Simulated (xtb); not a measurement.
**Geometry relaxation, with input and output: C2H5B5 (charge −2) (part 3 of 4)**

C2H5B5, charge −2; GFN2-xTB (xtb 6.7.1). The geometry comes from this level: GFN2-xTB.

Geometry of the input (Å):
```
B  -0.3424  0.2385  1.2526
B  0.1907  -1.2646  0.3235
B  0.2985  0.2729  -0.2676
B  -1.2260  -1.1332  1.1294
B  -1.2573  -0.2815  -0.2641
H  -0.1911  1.0418  2.2248
H  0.9800  -2.2503  0.1865
C  1.2094  1.1149  -1.1139
C  1.9464  1.8044  -1.8117
H  2.5965  2.4122  -2.4106
H  -2.0149  -1.8612  1.8541
H  -2.1898  -0.0939  -1.1030
```

**What the program printed, continued**
```
     #   Z          covCN         q      C6AA      α(0)
     1   5          4.485     0.057    21.713     7.508
     2   5          4.485     0.057    21.713     7.508
     3   5          3.803    -0.057    23.807     7.867
     4   5          3.747    -0.017    22.984     7.740
     5   5          4.485     0.057    21.713     7.508
     6   1          0.872    -0.364    37.824     9.630
     7   1          0.872    -0.364    37.830     9.631
     8   6          1.886    -0.184    36.434     9.749
     9   6          1.907    -0.279    39.593    10.162
    10   1          0.926    -0.141     7.239     4.207
    11   1          0.840    -0.401    51.257    11.224
    12   1          0.872    -0.364    37.817     9.629

 Mol. C6AA /au·bohr⁶  :       4131.105459
 Mol. C8AA /au·bohr⁸  :      98573.779719
 Mol. α(0) /au        :        102.364026

Wiberg/Mayer (AO) data.
largest (>0.10) Wiberg bond orders for each atom

 ---------------------------------------------------------------------------
     #   Z sym  total        # sym  WBO       # sym  WBO       # sym  WBO
 ---------------------------------------------------------------------------
     1   5      3.615 --     4      0.913     6      0.837     3      0.835
                             5      0.448     2      0.448
     2   5      3.615 --     4      0.913     7      0.837     3      0.835
                             5      0.448     1      0.448
     3   5      3.744 --     8      1.090     5      0.836     2      0.835
                             1      0.835
     4   5      3.702 --     1      0.913     2      0.913     5      0.912
                            11      0.823
     5   5      3.615 --     4      0.912    12      0.837     3      0.836
                             2      0.448     1      0.448
     6   1      0.867 --     1      0.837
     7   1      0.867 --     2      0.837
     8   6      3.866 --     9      2.646     3      1.090
     9   6      3.892 --     8      2.646    10      0.952
    10   1      0.980 --     9      0.952
    11   1      0.839 --     4      0.823
    12   1      0.867 --     5      0.837
 ---------------------------------------------------------------------------

Topologies differ in total number of bonds
Writing topology from bond orders to xtbtopo.mol

molecular dipole:
                 x           y           z       tot (Debye)
 q only:        0.207       0.192      -0.191
   full:        0.364       0.337      -0.334       1.520
molecular quadrupole (traceless):
                xx          xy          yy          xz          yz          zz
 q only:       -1.585     -15.231       0.768      15.206      14.076       0.818
  q+dip:       -1.158     -11.239       0.574      11.236      10.402       0.584
   full:       -1.348     -13.051       0.666      13.044      12.076       0.682

           -------------------------------------------------
          |                Geometry Summary                 |
           -------------------------------------------------

      molecular mass/u    :       83.1163158
   center of mass at/Å    :        0.1413894       0.1309814      -0.1312200
  moments of inertia/u·Å² :        0.5328962E+02   0.2908458E+03   0.2908474E+03
rotational constants/cm⁻¹ :        0.3163399E+00   0.5796072E-01   0.5796041E-01

 * 11 selected distances

     #   Z          #   Z                                           value/Å
     1   5          3   5                                         1.6508616 (max)
     2   5          3   5                                         1.6506887
     1   5          4   5                                         1.6349420
     2   5          4   5                                         1.6351006
     3   5          5   5                                         1.6504553
     4   5          5   5                                         1.6353556
     1   5          6   1                                         1.2692771
     2   5          7   1                                         1.2693141
     3   5          8   6                                         1.5008327
     8   6          9   6                                         1.2268755 (min)
     5   5         12   1                                         1.2692358

 * 4 distinct bonds (by element types)

   Z      Z             #   av. dist./Å        max./Å        min./Å
   1 H    5 B           3     1.2692757     1.2693141     1.2692358
   5 B    5 B           6     1.6429006     1.6508616     1.6349420
   5 B    6 C           1     1.5008327     1.5008327     1.5008327
   6 C    6 C           1     1.2268755     1.2268755     1.2268755

           -------------------------------------------------
          |               Frequency Printout                |
           -------------------------------------------------
 projected vibrational frequencies (cm⁻¹)
eigval :       -0.00    -0.00    -0.00     0.00     0.00     0.00
eigval :      137.91   137.93   293.69   293.85   394.54   394.97
eigval :      444.55   448.66   448.84   492.58   493.05   649.28
eigval :      666.49   722.49   722.75   755.81   755.84   768.70
eigval :      847.27   847.36   925.70   925.79  1102.98  1260.20
eigval :     1441.92  1581.55  1581.91  1752.16  2044.09  3031.18
 reduced masses (amu)
    1:      4.06    2:      4.82    3:      6.21    4:      4.11    5:      5.56    6:      5.20
    7:      3.68    8:      3.68    9:      2.86   10:      2.86   11:      2.90   12:      2.90
   13:      6.39   14:      3.20   15:      3.20   16:      1.90   17:      1.90   18:      1.40
   19:      2.76   20:      1.31   21:      1.31   22:      1.27   23:      1.27   24:      1.43
   25:      1.44   26:      1.44   27:      3.89   28:      3.89   29:      4.96   30:      8.90
   31:      1.11   32:      1.08   33:      1.08   34:      1.14   35:      5.71   36:      1.14
 IR intensities (km·mol⁻¹)
    1:     19.02    2:     11.87    3:     46.38    4:     22.55    5:     24.34    6:     20.86
    7:      3.68    8:      3.68    9:      4.63   10:      4.61   11:      4.62   12:      4.62
   13:      1.06   14:      0.33   15:      0.34   16:     10.70   17:     10.90   18:      0.06
   19:     51.71   20:    182.17   21:    182.52   22:     47.17   23:     47.48   24:      4.16
   25:      0.03   26:      0.04   27:     30.62   28:     30.52   29:     50.84   30:     62.90
   31:   1681.71   32:   2440.38   33:   2440.08   34:   1081.21   35:    792.02   36:    359.88
 Raman intensities (Ä⁴*amu⁻¹)
    1:      0.00    2:      0.00    3:      0.00    4:      0.00    5:      0.00    6:      0.00
Refinement of some symmetry elements was terminated before convergence was reached.
Some symmetry elements may remain unidentified.
Molecule has the following symmetry elements: (C3) 3*(sigma)
It seems to be the C3v point group
    7:      0.00    8:      0.00    9:      0.00   10:      0.00   11:      0.00   12:      0.00
   13:      0.00   14:      0.00   15:      0.00   16:      0.00   17:      0.00   18:      0.00
   19:      0.00   20:      0.00   21:      0.00   22:      0.00   23:      0.00   24:      0.00
   25:      0.00   26:      0.00   27:      0.00   28:      0.00   29:      0.00   30:      0.00
   31:      0.00   32:      0.00   33:      0.00   34:      0.00   35:      0.00   36:      0.00
 output can be read by thermo (or use thermo option).
 writing <g98.out> molden fake output.
 recommended (thermochemical) frequency scaling factor: 1.0
           -------------------------------------------------
          |             Thermodynamic Functions             |
           -------------------------------------------------

c3v symmetry found (for desy threshold:  0.10E+00) used in thermo

          ...................................................
          :                      SETUP                      :
          :.................................................:
          :  # frequencies                          30      :
          :  # imaginary freq.                       0      :
          :  linear?                             false      :
          :  only rotor calc.                    false      :
          :  symmetry                              c3v      :
          :  rotational number                       3      :
          :  scaling factor                  1.0000000      :
          :  rotor cutoff                   50.0000000 cm⁻¹ :
          :  imag. cutoff                  -20.0000000 cm⁻¹ :
          :.................................................:

    mode    ω/cm⁻¹     T·S(HO)/kcal·mol⁻¹    T·S(FR)/kcal·mol⁻¹   T·S(vib)
   ------------------------------------------------------------------------
       1    137.91    -0.84455 ( 98.30%)    -0.75582 (  1.70%)    -0.84305
       2    137.93    -0.84448 ( 98.30%)    -0.75578 (  1.70%)    -0.84298
       3    293.69    -0.43310 ( 99.92%)    -0.53198 (  0.08%)    -0.43318
       4    293.85    -0.43282 ( 99.92%)    -0.53181 (  0.08%)    -0.43290
   ------------------------------------------------------------------------

   temp. (K)  partition function   enthalpy   heat capacity  entropy
                                   cal/mol     cal/K/mol   cal/K/mol   J/K/mol
 298.15  VIB   23.9                 3197.648     25.091     17.024
         ROT  0.541E+05              888.727      2.981     24.637
         INT  0.129E+07             4086.376     28.072     41.662
         TR   0.232E+26             1481.212      4.968     39.167
         TOT                        5567.5881    33.0398    80.8284   338.1858

       T/K    H(0)-H(T)+PV         H(T)/Eh          T*S/Eh         G(T)/Eh
   ------------------------------------------------------------------------
    298.15    0.887252E-02    0.689342E-01    0.384042E-01    0.305300E-01
   ------------------------------------------------------------------------

         :::::::::::::::::::::::::::::::::::::::::::::::::::::
         ::                  THERMODYNAMIC                  ::
         :::::::::::::::::::::::::::::::::::::::::::::::::::::
         :: total free energy         -12.949534851567 Eh   ::
         ::.................................................::
         :: total energy              -12.980064858265 Eh   ::
         :: zero point energy           0.060061650601 Eh   ::
         :: G(RRHO) w/o ZPVE           -0.029531643902 Eh   ::
         :: G(RRHO) contrib.            0.030530006698 Eh   ::
         :::::::::::::::::::::::::::::::::::::::::::::::::::::

optimized geometry written to: xtbopt.xyz

           -------------------------------------------------
          | TOTAL ENERGY              -12.980064858265 Eh   |
          | TOTAL ENTHALPY            -12.911130691298 Eh   |
          | TOTAL FREE ENERGY         -12.949534851567 Eh   |
          | GRADIENT NORM               0.000105436797 Eh/α |
          | HOMO-LUMO GAP               2.991537075687 eV   |
           -------------------------------------------------

------------------------------------------------------------------------
------------------------------------------------------------------------
 total:
 *  cpu-time:     0 d,  0 h,  0 min,  0.526 sec
 * ratio c/w:     0.998 speedup
 SCF:
 *  cpu-time:     0 d,  0 h,  0 min,  0.010 sec
 * ratio c/w:     1.000 speedup
 ANC optimizer:
 *  cpu-time:     0 d,  0 h,  0 min,  0.054 sec
 * ratio c/w:     0.989 speedup
 analytical hessian:
 *  cpu-time:     0 d,  0 h,  0 min,  0.449 sec
 * ratio c/w:     0.999 speedup
```

**File vibspectrum**
```
$vibrational spectrum
#  mode     symmetry     wave number   IR intensity    selection rules
#                         cm**(-1)      (km*mol⁻¹)        IR
     1                      -0.00         0.00000          -
     2                      -0.00         0.00000          -
     3                      -0.00         0.00000          -
     4                       0.00         0.00000          -
     5                       0.00         0.00000          -
     6                       0.00         0.00000          -
     7        a            137.91         3.67879         YES
     8        a            137.93         3.68087         YES
     9        a            293.69         4.63376         YES
    10        a            293.85         4.61175         YES
    11        a            394.54         4.62184         YES
    12        a            394.97         4.62243         YES
    13        a            444.55         1.06361         YES
    14        a            448.66         0.32593         YES
    15        a            448.84         0.33694         YES
    16        a            492.58        10.69616         YES
    17        a            493.05        10.90183         YES
    18        a            649.28         0.05562         YES
    19        a            666.49        51.70754         YES
    20        a            722.49       182.16932         YES
    21        a            722.75       182.51973         YES
    22        a            755.81        47.17026         YES
    23        a            755.84        47.47806         YES
    24        a            768.70         4.16483         YES
    25        a            847.27         0.02839         YES
    26        a            847.36         0.03595         YES
    27        a            925.70        30.61826         YES
    28        a            925.79        30.52224         YES
    29        a           1102.98        50.84008         YES
    30        a           1260.20        62.90411         YES
    31        a           1441.92      1681.70633         YES
    32        a           1581.55      2440.38054         YES
    33        a           1581.91      2440.07574         YES
    34        a           1752.16      1081.21239         YES
    35        a           2044.09       792.01658         YES
    36        a           3031.18       359.87800         YES
$end
```

**File xtbopt.xyz**
```
12
 energy: -12.980064858276 gnorm: 0.000105547597 xtb: 6.7.1 (unknown-commit)
B           -0.34322532049436        0.23894953452635        1.24932513210132
B            0.18948240264911       -1.26400623400251        0.32079889642025
B            0.29401489373936        0.27254462479714       -0.27321876218742
B           -1.22404709875549       -1.13344973009270        1.13224370799291
B           -1.25992537522010       -0.28350809454231       -0.26443068538814
H           -0.18803793721567        1.04586729849038        2.21672613198850
H            0.97904900702329       -2.24815625029736        0.18226622871127
C            1.20576837357907        1.11677598412875       -1.11492976708173
C            1.95045490701386        1.80558771476870       -1.80500487677417
H            2.60401617810941        2.41028920445956       -2.40332306292052
H           -2.00981885174543       -1.86105186394226        1.85927417695739
H           -2.19774117857845       -0.09982218824138       -1.09972711981981
```

**Standard error**
```
normal termination of xtb
```

**Trajectory as extended XYZ (Å, eV, eV/Å), 8 frames, from step=0 to step=7**
```
12
Properties=species:S:1:pos:R:3 step=0 energy=-353.20542
B    -0.3424    0.2385    1.2526
B     0.1907   -1.2646    0.3235
B     0.2985    0.2729   -0.2676
B    -1.2260   -1.1332    1.1294
B    -1.2573   -0.2815   -0.2641
H    -0.1911    1.0418    2.2248
H     0.9800   -2.2503    0.1865
C     1.2094    1.1149   -1.1139
C     1.9464    1.8044   -1.8117
H     2.5965    2.4122   -2.4106
H    -2.0149   -1.8612    1.8541
H    -2.1898   -0.0939   -1.1030
12
Properties=species:S:1:pos:R:3 step=1 energy=-353.20543
B    -0.3427    0.2380    1.2516
B     0.1907   -1.2643    0.3223
B     0.2976    0.2735   -0.2682
B    -1.2253   -1.1341    1.1298
B    -1.2578   -0.2825   -0.2646
H    -0.1906    1.0421    2.2223
H     0.9800   -2.2492    0.1852
C     1.2068    1.1207   -1.1099
C     1.9467    1.8046   -1.8098
H     2.5991    2.4074   -2.4114
H    -2.0133   -1.8615    1.8555
H    -2.1912   -0.0946   -1.1028
12
Properties=species:S:1:pos:R:3 step=2 energy=-353.20551
B    -0.3427    0.2386    1.2507
B     0.1902   -1.2642    0.3224
B     0.2972    0.2728   -0.2694
B    -1.2252   -1.1336    1.1307
B    -1.2584   -0.2826   -0.2643
H    -0.1897    1.0430    2.2207
H     0.9793   -2.2488    0.1847
C     1.2076    1.1166   -1.1127
C     1.9465    1.8054   -1.8090
H     2.5999    2.4097   -2.4079
H    -2.0123   -1.8613    1.8566
H    -2.1923   -0.0956   -1.1025
12
Properties=species:S:1:pos:R:3 step=3 energy=-353.20553
B    -0.3428    0.2387    1.2503
B     0.1899   -1.2641    0.3219
B     0.2963    0.2728   -0.2705
B    -1.2251   -1.1336    1.1311
B    -1.2589   -0.2829   -0.2642
H    -0.1893    1.0435    2.2196
H     0.9790   -2.2485    0.1842
C     1.2078    1.1162   -1.1132
C     1.9482    1.8048   -1.8082
H     2.6004    2.4110   -2.4066
H    -2.0116   -1.8611    1.8574
H    -2.1939   -0.0968   -1.1017
12
Properties=species:S:1:pos:R:3 step=4 energy=-353.20554
B    -0.3429    0.2388    1.2493
B     0.1895   -1.2641    0.3212
B     0.2949    0.2725   -0.2727
B    -1.2246   -1.1335    1.1319
B    -1.2596   -0.2836   -0.2640
H    -0.1885    1.0449    2.2174
H     0.9787   -2.2482    0.1831
C     1.2069    1.1159   -1.1149
C     1.9489    1.8063   -1.8066
H     2.6037    2.4109   -2.4036
H    -2.0103   -1.8607    1.8590
H    -2.1966   -0.0991   -1.1002
12
Properties=species:S:1:pos:R:3 step=5 energy=-353.20555
B    -0.3431    0.2390    1.2491
B     0.1894   -1.2639    0.3209
B     0.2942    0.2725   -0.2733
B    -1.2243   -1.1335    1.1322
B    -1.2600   -0.2837   -0.2641
H    -0.1881    1.0455    2.2167
H     0.9787   -2.2481    0.1825
C     1.2065    1.1164   -1.1148
C     1.9500    1.8056   -1.8057
H     2.6040    2.4108   -2.4030
H    -2.0097   -1.8609    1.8594
H    -2.1976   -0.0998   -1.0999
12
Properties=species:S:1:pos:R:3 step=6 energy=-353.20556
B    -0.3432    0.2389    1.2491
B     0.1894   -1.2640    0.3208
B     0.2939    0.2725   -0.2734
B    -1.2241   -1.1335    1.1323
B    -1.2600   -0.2837   -0.2643
H    -0.1880    1.0458    2.2165
H     0.9789   -2.2481    0.1823
C     1.2060    1.1167   -1.1148
C     1.9503    1.8056   -1.8053
H     2.6042    2.4105   -2.4030
H    -2.0096   -1.8610    1.8595
H    -2.1978   -0.0999   -1.0998
12
Properties=species:S:1:pos:R:3 step=7 energy=-353.20556
B    -0.3432    0.2389    1.2493
B     0.1895   -1.2640    0.3208
B     0.2940    0.2726   -0.2732
B    -1.2241   -1.1335    1.1322
B    -1.2599   -0.2835   -0.2644
H    -0.1880    1.0459    2.2167
H     0.9791   -2.2481    0.1823
C     1.2058    1.1168   -1.1149
C     1.9505    1.8056   -1.8050
H     2.6040    2.4103   -2.4033
H    -2.0098   -1.8611    1.8593
H    -2.1977   -0.0998   -1.0997
```

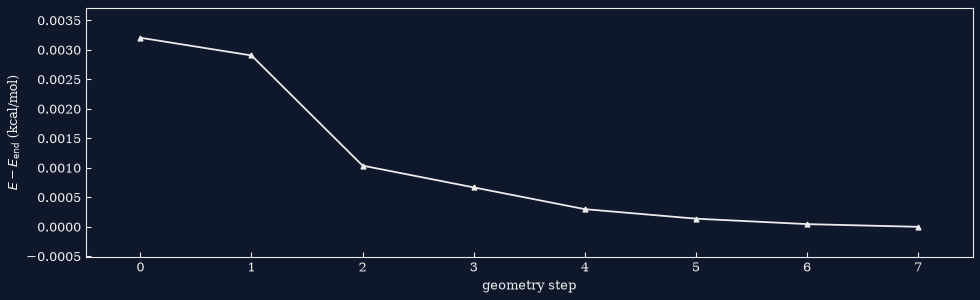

**Figure 1.** Progress of the relaxation, step by step (steps are counted from 0). The largest moves after the best rigid fit, 0.011 Å, are those of H10 and H12. Largest moves by element: H 0.011 Å, C 0.008 Å, B 0.007 Å. After 7 geometry steps the energy has fallen by next to nothing (0.0 kcal/mol). (Atoms are counted from 1 in the order of the input.)

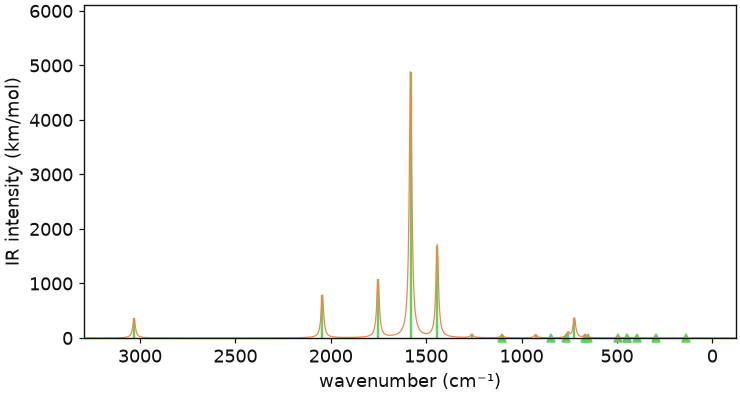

**Figure 2.** Harmonic infrared spectrum, unscaled: sticks (degenerate modes added up, dark ones marked on the axis) with a Lorentzian envelope of 16 cm⁻¹ full width, scaled to the tallest stick. 30 modes from 138 to 3031 cm⁻¹, none imaginary. The strongest line is at 1582 cm⁻¹ (4880 km/mol).
